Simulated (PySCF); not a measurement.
C₃H₄F₂GeN₂: geometry relaxation

- system: C₃H₄F₂GeN₂
- method: B3LYP-D3(BJ)/def2-SVP geometry optimisation from the GFN2-xTB point and Hessian, gas phase (PySCF 2.14.0)

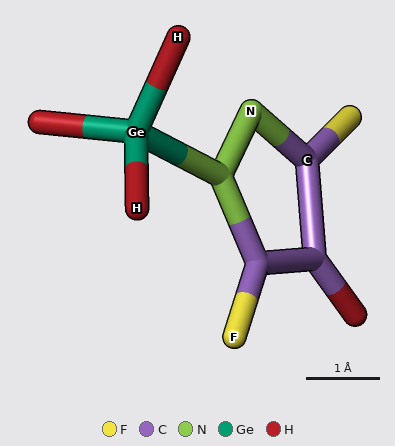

**Figure 1.** The structure as given in the input (stick view, seen at a tilt). Sticks mark near contacts.

## The input
```
{"job": {"xc": "B3LYP", "basis": "def2-SVP", "kind": "refine"}, "charge": 0, "multiplicity": 1}
F     -0.315972    -3.261342    -2.183290
C     -0.334065    -1.999433    -1.760664
C      0.640789    -1.205586    -1.217128
C     -0.060324    -0.003899    -1.012217
F      0.442422     1.107501    -0.494744
N     -1.315035    -0.072335    -1.389512
Ge    -3.151831    -1.751494    -2.537284
N     -1.487355    -1.322071    -1.855828
H      1.661987    -1.430829    -1.000144
H     -3.161064    -3.239443    -2.608208
H     -4.090567    -1.161326    -1.550148
H     -3.221357    -1.101358    -3.878105
```

The first line tells a small driver script what to run in PySCF; the rest is the geometry in Å.

Launch command:
```bash
OMP_NUM_THREADS=1 python <driver script> task.json out
```

## The program's output
```
step      E/eV     max force
  0    -68092.57008   1.3905
  1    -68092.68162   0.6589
  2    -68092.69888   0.1000
  3    -68092.69823   0.1129
  4    -68092.69769   0.1377
  5    -68092.69689   0.2952
  6    -68092.69811   0.1755
  7    -68092.69669   0.2622
  8    -68092.69910   0.0394
  9    -68092.69913   0.0091
```

## Trajectory as extended XYZ (Å, eV, eV/Å), 10 frames, from step=0 to step=9
```
12
Properties=species:S:1:pos:R:3:forces:R:3 step=0 energy=-68092.57008
F    -0.3160   -3.2613   -2.1833    0.2910   0.1720   0.1320
C    -0.3341   -1.9994   -1.7607   -0.0510  -1.1820  -0.4040
C     0.6408   -1.2056   -1.2171    0.1280  -0.0260   0.0260
C    -0.0603   -0.0039   -1.0122   -0.2290   0.2670   0.0180
F     0.4424    1.1075   -0.4947   -0.1070  -0.0740  -0.0590
N    -1.3150   -0.0723   -1.3895   -0.1030   1.3280   0.3990
Ge   -3.1518   -1.7515   -2.5373   -0.0070  -0.0420  -0.0980
N    -1.4874   -1.3221   -1.8558    0.3770  -0.0050   0.1680
H     1.6620   -1.4308   -1.0001    0.6250  -0.1970   0.1150
H    -3.1611   -3.2394   -2.6082   -0.1170  -0.8330  -0.0640
H    -4.0906   -1.1613   -1.5501   -0.6680   0.2760   0.5320
H    -3.2214   -1.1014   -3.8781   -0.1400   0.3170  -0.7660
12
Properties=species:S:1:pos:R:3:forces:R:3 step=1 energy=-68092.68162
F    -0.3041   -3.2639   -2.1437    0.0840   0.0770   0.0500
C    -0.3341   -2.0005   -1.7436    0.0370  -0.4970  -0.1450
C     0.6532   -1.2097   -1.2056    0.0740  -0.0040   0.0200
C    -0.0350    0.0094   -1.0169   -0.0640   0.1170   0.0150
F     0.4838    1.1182   -0.5127   -0.0540  -0.0350  -0.0280
N    -1.2902   -0.0336   -1.3930   -0.1110   0.6290   0.1620
Ge   -3.1646   -1.7517   -2.5461    0.0310   0.0310   0.0170
N    -1.4815   -1.2982   -1.8472    0.0020  -0.1310  -0.0250
H     1.6785   -1.4544   -0.9842    0.2820  -0.0950   0.0530
H    -3.1536   -3.2657   -2.6576   -0.0290  -0.2730  -0.0330
H    -4.1673   -1.2244   -1.5385   -0.2020   0.0730   0.1610
H    -3.2776   -1.0671   -3.8982   -0.0490   0.1080  -0.2470
12
Properties=species:S:1:pos:R:3:forces:R:3 step=2 energy=-68092.69888
F    -0.2921   -3.2865   -2.0803   -0.0160   0.0340   0.0180
C    -0.3297   -2.0151   -1.7185   -0.0230   0.0160  -0.0150
C     0.6590   -1.2156   -1.1856   -0.0030   0.0210   0.0060
C    -0.0246    0.0201   -1.0416    0.0170  -0.0120   0.0090
F     0.4960    1.1360   -0.5580    0.0070  -0.0150  -0.0100
N    -1.2757   -0.0101   -1.4343    0.0210  -0.0160   0.0150
Ge   -3.1704   -1.7442   -2.5498   -0.0890  -0.0410  -0.0200
N    -1.4730   -1.2980   -1.8601    0.0340  -0.0110  -0.0010
H     1.6853   -1.4726   -0.9430   -0.0110   0.0160   0.0010
H    -3.1386   -3.2688   -2.7442   -0.0080   0.0600  -0.0020
H    -4.1944   -1.2996   -1.4933    0.0650  -0.0210  -0.0600
H    -3.3343   -0.9871   -3.8786    0.0070  -0.0300   0.0590
12
Properties=species:S:1:pos:R:3:forces:R:3 step=3 energy=-68092.69823
F    -0.2881   -3.2606   -2.1390    0.0030  -0.0820  -0.0250
C    -0.3272   -2.0019   -1.7431   -0.0010   0.1070   0.0360
C     0.6640   -1.2100   -1.2018    0.0030  -0.0330  -0.0070
C    -0.0275    0.0139   -1.0125   -0.0020  -0.0060  -0.0080
F     0.4936    1.1185   -0.5063    0.0150   0.0320   0.0110
N    -1.2844   -0.0137   -1.3868   -0.0160  -0.0650  -0.0250
Ge   -3.1725   -1.7510   -2.5476    0.0610   0.0050  -0.0240
N    -1.4785   -1.2920   -1.8470    0.0130   0.0080   0.0090
H     1.6968   -1.4637   -0.9799   -0.0460   0.0150  -0.0070
H    -3.1691   -3.2785   -2.6642    0.0080  -0.0300   0.0070
H    -4.1953   -1.2284   -1.5418   -0.0440   0.0240   0.0560
H    -3.3044   -1.0743   -3.9173    0.0060   0.0250  -0.0240
12
Properties=species:S:1:pos:R:3:forces:R:3 step=4 energy=-68092.69769
F    -0.2743   -3.2644   -2.1455   -0.0210  -0.0040   0.0120
C    -0.3226   -2.0062   -1.7441   -0.0220   0.0700  -0.0090
C     0.6642   -1.2105   -1.2011    0.0010  -0.0060   0.0040
C    -0.0317    0.0125   -1.0142    0.0160  -0.0090   0.0110
F     0.4815    1.1194   -0.5036    0.0230   0.0030  -0.0090
N    -1.2870   -0.0196   -1.3928    0.0220  -0.0570   0.0080
Ge   -3.1705   -1.7439   -2.5457   -0.0930  -0.0840  -0.0570
N    -1.4761   -1.2987   -1.8511    0.0610   0.0230   0.0180
H     1.6966   -1.4645   -0.9778   -0.0440   0.0300  -0.0020
H    -3.1717   -3.2773   -2.6534   -0.0060   0.0520  -0.0040
H    -4.1980   -1.2178   -1.5351    0.0520  -0.0070  -0.0320
H    -3.3027   -1.0706   -3.9230    0.0120  -0.0120   0.0620
12
Properties=species:S:1:pos:R:3:forces:R:3 step=5 energy=-68092.69689
F    -0.2842   -3.2767   -2.1222    0.0150   0.1530   0.0430
C    -0.3259   -2.0089   -1.7356    0.0340  -0.2880  -0.0550
C     0.6609   -1.2091   -1.2032   -0.0080   0.0520   0.0030
C    -0.0342    0.0124   -1.0212   -0.0040   0.0260   0.0010
F     0.4861    1.1261   -0.5287   -0.0590  -0.0530  -0.0220
N    -1.2924   -0.0310   -1.3907    0.0050   0.1760   0.0350
Ge   -3.1714   -1.7507   -2.5514   -0.0030   0.0270   0.0780
N    -1.4791   -1.3095   -1.8392   -0.0800   0.0030  -0.0180
H     1.6920   -1.4487   -0.9816    0.1230  -0.0530   0.0210
H    -3.1741   -3.2777   -2.6840   -0.0090  -0.0100  -0.0210
H    -4.1869   -1.2322   -1.5262    0.0070  -0.0230  -0.0390
H    -3.2833   -1.0357   -3.9033   -0.0220  -0.0090  -0.0270
12
Properties=species:S:1:pos:R:3:forces:R:3 step=6 energy=-68092.69811
F    -0.2871   -3.2715   -2.1232   -0.0020   0.0210   0.0210
C    -0.3275   -2.0086   -1.7337   -0.0270   0.0290  -0.0220
C     0.6622   -1.2115   -1.1991    0.0050   0.0030   0.0100
C    -0.0292    0.0156   -1.0227    0.0160  -0.0070   0.0100
F     0.4903    1.1253   -0.5238    0.0020  -0.0100  -0.0130
N    -1.2852   -0.0163   -1.3994    0.0240  -0.0320   0.0090
Ge   -3.1678   -1.7455   -2.5470   -0.1500  -0.0780  -0.0470
N    -1.4784   -1.2985   -1.8460    0.0860   0.0150   0.0240
H     1.6939   -1.4643   -0.9735   -0.0260   0.0160  -0.0020
H    -3.1605   -3.2779   -2.6857    0.0000   0.0810   0.0030
H    -4.1991   -1.2455   -1.5242    0.0630  -0.0190  -0.0540
H    -3.3042   -1.0428   -3.9090    0.0080  -0.0200   0.0600
12
Properties=species:S:1:pos:R:3:forces:R:3 step=7 energy=-68092.69669
F    -0.2888   -3.2677   -2.1169   -0.0010  -0.1840  -0.0630
C    -0.3273   -2.0069   -1.7360   -0.0010   0.2470   0.0880
C     0.6633   -1.2111   -1.1973    0.0180  -0.0540  -0.0090
C    -0.0263    0.0151   -1.0214   -0.0250  -0.0100  -0.0200
F     0.4935    1.1240   -0.5257    0.0480   0.0650   0.0380
N    -1.2817   -0.0128   -1.3992   -0.0410  -0.1030  -0.0530
Ge   -3.1763   -1.7546   -2.5496    0.2010   0.0980   0.0030
N    -1.4767   -1.2947   -1.8502   -0.0370  -0.0330  -0.0110
H     1.6951   -1.4631   -0.9672   -0.0590   0.0100  -0.0160
H    -3.1670   -3.2757   -2.6952    0.0090  -0.0920   0.0030
H    -4.1874   -1.2492   -1.5292   -0.1060   0.0300   0.1040
H    -3.3128   -1.0450   -3.8994   -0.0060   0.0260  -0.0650
12
Properties=species:S:1:pos:R:3:forces:R:3 step=8 energy=-68092.69910
F    -0.2901   -3.2709   -2.1198    0.0020   0.0180   0.0070
C    -0.3283   -2.0062   -1.7349    0.0100  -0.0380  -0.0030
C     0.6620   -1.2114   -1.1982   -0.0050   0.0070  -0.0020
C    -0.0274    0.0155   -1.0221   -0.0020   0.0020   0.0000
F     0.4941    1.1249   -0.5249   -0.0060  -0.0030  -0.0050
N    -1.2834   -0.0159   -1.3996    0.0000   0.0190   0.0040
Ge   -3.1719   -1.7494   -2.5494    0.0100   0.0120   0.0160
N    -1.4774   -1.2963   -1.8478   -0.0240  -0.0050  -0.0110
H     1.6923   -1.4636   -0.9713    0.0130  -0.0040   0.0040
H    -3.1594   -3.2760   -2.6890   -0.0010  -0.0100  -0.0050
H    -4.1953   -1.2495   -1.5255    0.0050  -0.0030  -0.0040
H    -3.3075   -1.0428   -3.9049   -0.0010   0.0040  -0.0020
12
Properties=species:S:1:pos:R:3:forces:R:3 step=9 energy=-68092.69913
F    -0.2872   -3.2710   -2.1202    0.0000  -0.0050   0.0010
C    -0.3271   -2.0072   -1.7351    0.0010   0.0050   0.0020
C     0.6623   -1.2112   -1.1979    0.0000  -0.0010   0.0010
C    -0.0284    0.0152   -1.0221    0.0010   0.0000  -0.0020
F     0.4918    1.1249   -0.5246    0.0000   0.0030  -0.0010
N    -1.2839   -0.0167   -1.4003   -0.0010  -0.0040  -0.0030
Ge   -3.1716   -1.7492   -2.5488    0.0050  -0.0030  -0.0070
N    -1.4769   -1.2977   -1.8490    0.0000   0.0000   0.0010
H     1.6930   -1.4628   -0.9700   -0.0030   0.0010   0.0000
H    -3.1636   -3.2764   -2.6898    0.0020   0.0020   0.0000
H    -4.1924   -1.2465   -1.5248   -0.0060  -0.0010   0.0060
H    -3.3085   -1.0431   -3.9048    0.0010   0.0030   0.0010
```

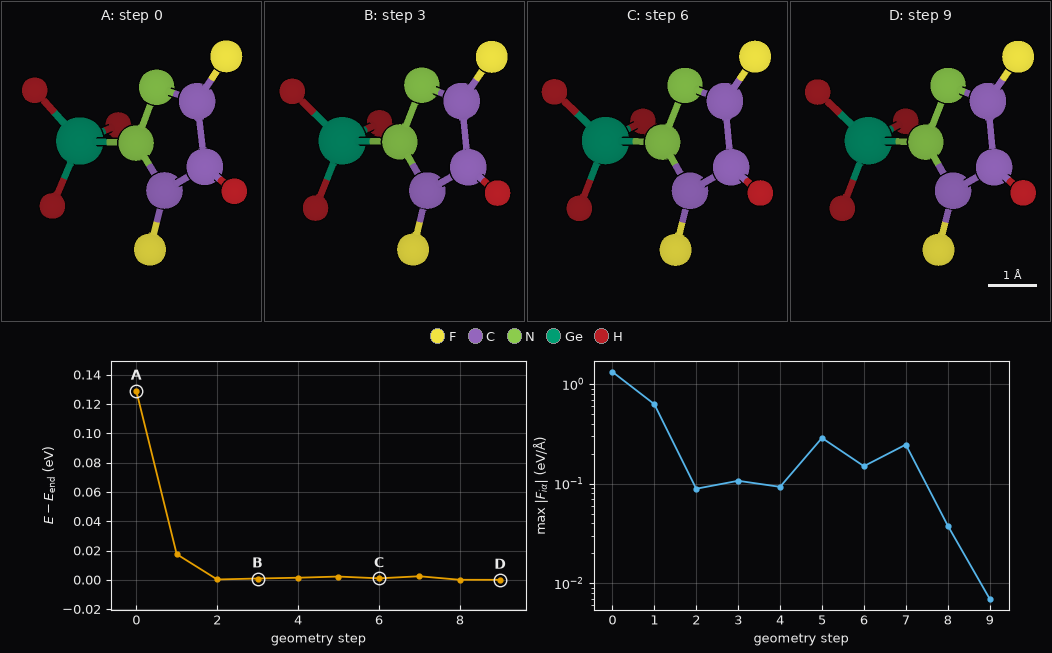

**Figure 2.** Frames of the relaxation (ball-and-stick view, seen at a tilt) above the curves, on which the letters mark them (steps are counted from 0).

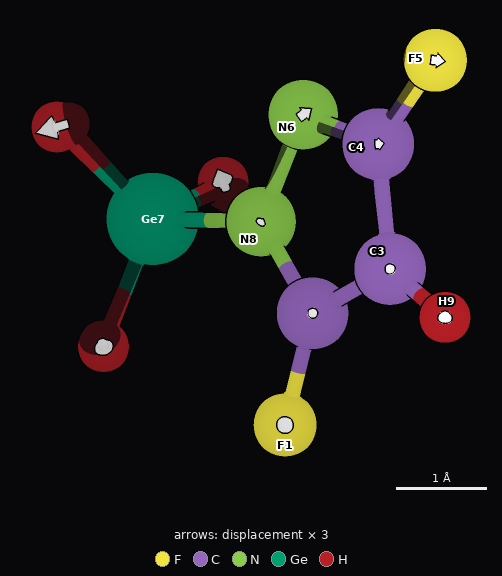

**Figure 3.** Start (faint) and end (solid) with the displacements as white arrows, magnified 3 times (ball-and-stick view, seen at a tilt). The two geometries are laid on each other by the best rigid fit. The energy falls by 0.129 eV in 9 geometry steps. Largest force component: 1.3 eV/Å at the start, 0.007 eV/Å at the end. The atom that moves furthest after the best rigid fit is H11 (0.14 Å). Largest moves by element: H 0.14 Å, F 0.07 Å, N 0.06 Å, C 0.04 Å, Ge 0.02 Å. Among the contacts that change: Ge7–H11 1.485 → 1.531 Å, Ge7–H10 1.490 → 1.534 Å, Ge7–N8 1.849 → 1.888 Å, N6–N8 1.345 → 1.371 Å. Among the angles that change: N8–Ge7–H11 103.4° → 105.8°, F1–C2–N8 117.9° → 120.1°, H10–Ge7–H11 115.1° → 113.1°. (Atoms are counted from 1 in the order of the input.)

## Key numbers

```json
{"quantity": "outcome", "value": "converged"}
{"quantity": "total energy", "value": "−2502.360559 hartree"}
{"quantity": "hardware", "value": "1 CPU thread, shared host"}
{"quantity": "wall time", "value": "2.7 min"}
{"quantity": "peak memory", "value": "0.63 GiB"}
```

Hardware: one thread of Arm Neoverse V1. The machine was shared with other jobs.
